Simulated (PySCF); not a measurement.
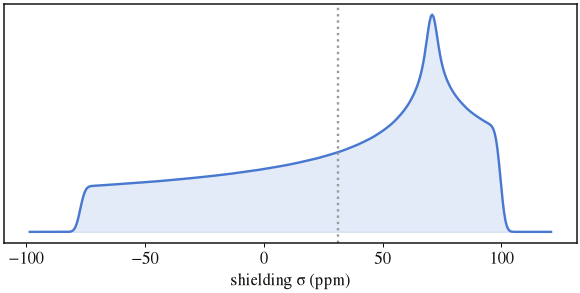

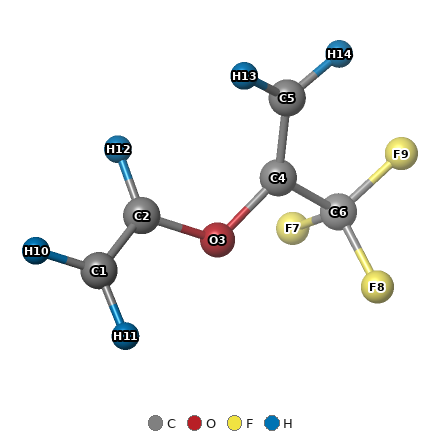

Static powder pattern (¹³C) from GIAO shielding tensors of C₅H₅F₃O, SMILES C=COC(=C)C(F)(F)F, PBE0/pcSseg-1 (IEF-PCM acetone), PySCF 2.14.0, at a PBE0-D3(BJ)/def2-SVP geometry (no frequency check); absolute shielding, one fixed geometry of the isolated molecule without any motion, no dipolar terms. The dotted line is the isotropic value; skew is 3(σiso − σ22)/span.

The pattern belongs to C2. Give the principal values, span and skew.

C2: σ11, σ22, σ33 = −77, 71, 100 ppm, isotropic 31, span 177 ppm, skew −0.67.

Caveats: one conformer of a flexible molecule.

The PBE0/pcSseg-1 NMR shielding run behind this (14 atoms in its input) took 40 s of wall time on one thread of Intel Xeon at 2.7 GHz, with a peak memory of 0.94 GiB. The host was shared with other jobs.
